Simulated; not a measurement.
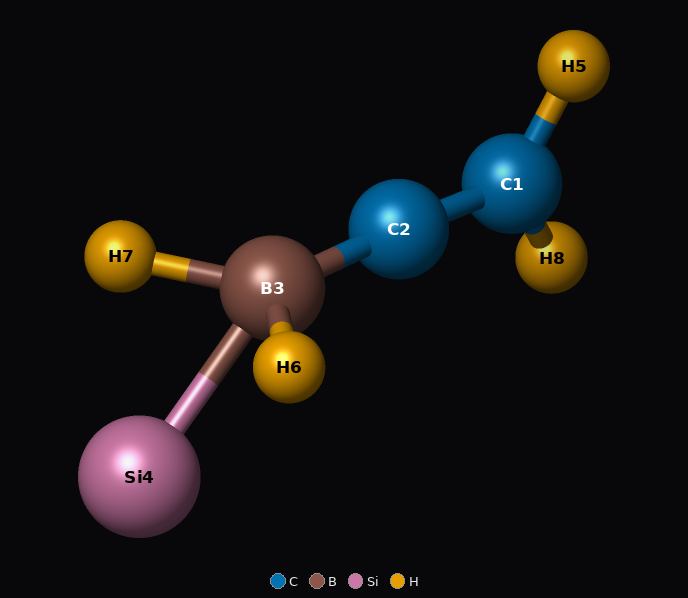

Atoms carry their numbers in the input. The species has charge +1 and is a spin singlet. Computed geometry: PBE-D4/def2-SVP optimisation. No frequency run is at hand to confirm it as a minimum.

Give the bond lengths.

```csv
bond,length (Å)
C1–C2,1.303
C1–H5,1.111
C1–H8,1.108
C2–B3,1.442
B3–Si4,1.916
B3–H6,1.289
B3–H7,1.288
```

Time and hardware: the calculation behind this (8 atoms in its input) needed 34 s on 2 threads of Intel Xeon Platinum 8488C. The host was shared, and the program was a development build.
